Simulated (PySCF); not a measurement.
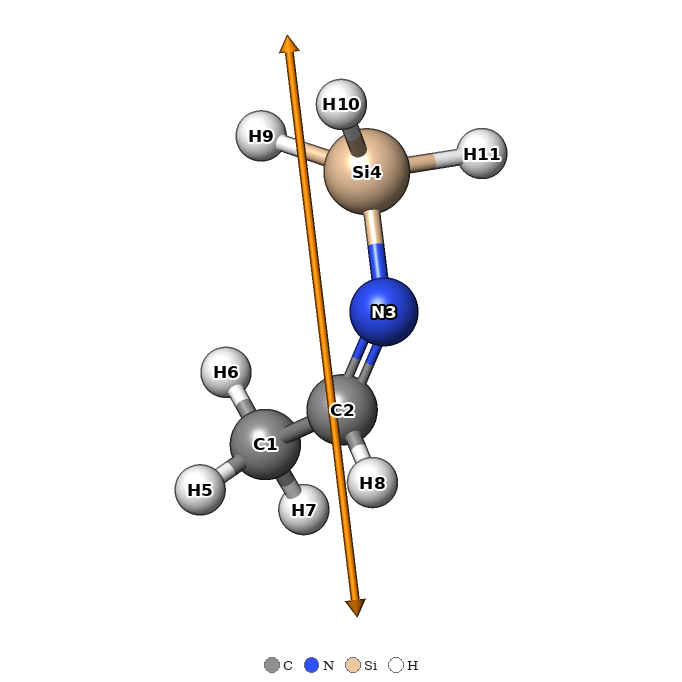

The double arrow shows the direction of the transition dipole to excited singlet state 4 (its length means nothing). Geometry: a distorted geometry made from a computed GFN2-xTB structure, not a minimum. Properties computed with TDDFT CAM-B3LYP/def2-SVPD, vertical, gas phase, core orbitals frozen in the response (PySCF 2.14.0).

Where does the transition lie, and how strong is it?

Answer. 7.16 eV (173 nm), oscillator strength 0.062, mainly HOMO → LUMO+4 (weight 0.82); transition dipole 1.51 D.

The TDDFT CAM-B3LYP/def2-SVPD run behind this (11 atoms in its input) took 11 s of wall time on one thread of Intel Xeon Platinum 8488C, with a peak memory of 0.6 GiB. The host was shared, so the time is rough.
